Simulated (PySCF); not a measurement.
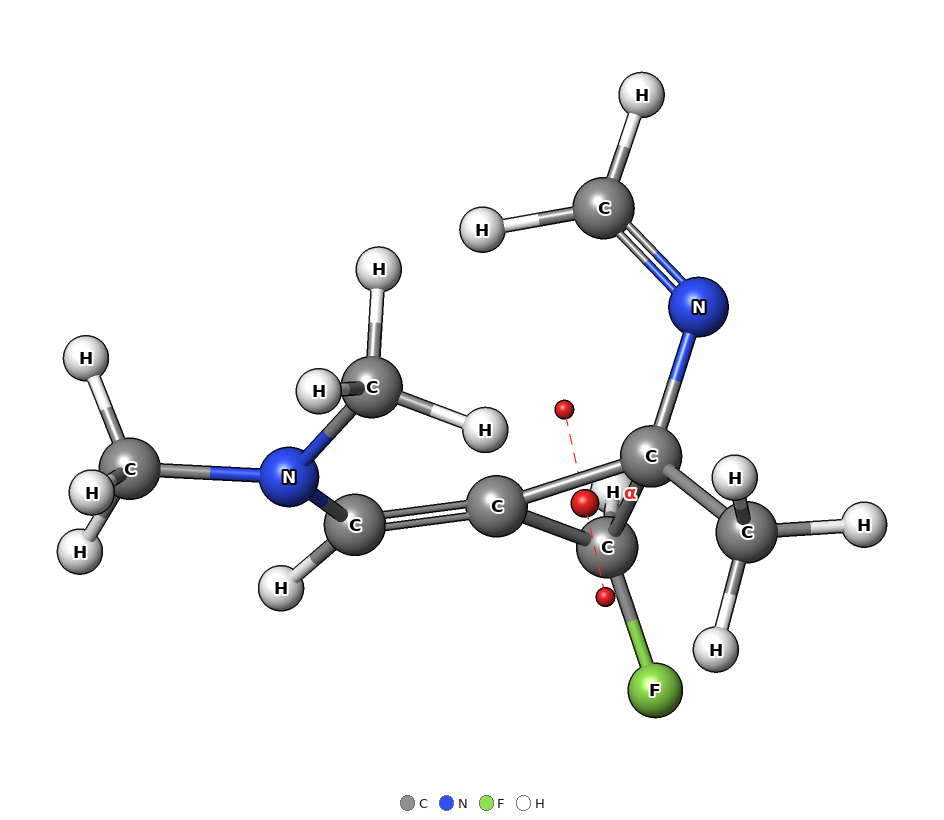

The small points mark where nucleus-independent chemical shifts (NICS) were computed: at the centre of each lettered ring and 1 Å above and below it. The geometry was computed by an optimisation with PBE0-D3(BJ)/def2-SVP. No frequency run is at hand to confirm it as a minimum. Method: GIAO PBE0/pcSseg-1 NMR shielding, non-relativistic, IEF-PCM chloroform (PySCF 2.14.0).

Give NICS(0), NICS(1) and the out-of-plane component NICS(1)zz for each ring (means of the two sides).

| ring | members | NICS(0) | NICS(1) | NICS(1)zz |
| --- | --- | --- | --- | --- |
| α | C3 | −30.7 | −7.7 | −14.7 |

Values in ppm.

Cost: the PBE0/pcSseg-1 NMR shielding run behind this (24 atoms in its input) took 84 s of wall time on one thread (processor not recorded).
